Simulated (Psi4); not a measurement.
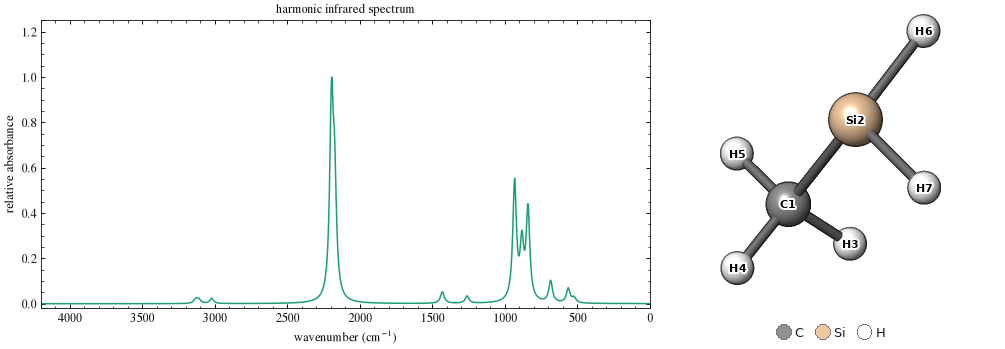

Infrared spectrum of CH₅Si, SMILES C[SiH2], doublet. Unscaled harmonic wavenumbers and double-harmonic intensities, B3LYP/def2-SVP (dispersion D3(BJ)), Psi4, at a geometry relaxed at this level, isolated molecule. Lorentzian lines of 30 cm⁻¹ full width. Close modes add up in the curve.

Question: Which lines are the most intense?

Answer: 2194.8 cm⁻¹ (156.7 km/mol), 932.8 cm⁻¹ (97.0 km/mol) and 2173.3 cm⁻¹ (85.2 km/mol).

Question: List the modes.

Answer:
```
  cm⁻¹  km/mol
 189.3     0.1
 522.9     4.2
 562.9    11.8
 684.3    17.7
 840.8    74.2
 882.5    43.5
 932.8    97.0
1260.6     5.9
1428.6     5.3
1433.4     4.4
2173.3    85.2
2194.8   156.7
3021.1     4.2
3109.0     3.2
3131.1     3.6
```

Known limits of this run: double-zeta basis.

Timing: the Psi4 run behind this (7 atoms in its input) needed 3.2 min of wall time on one thread of Intel Xeon 6975P-C (Granite Rapids). The host was shared with other jobs, which can slow a run.
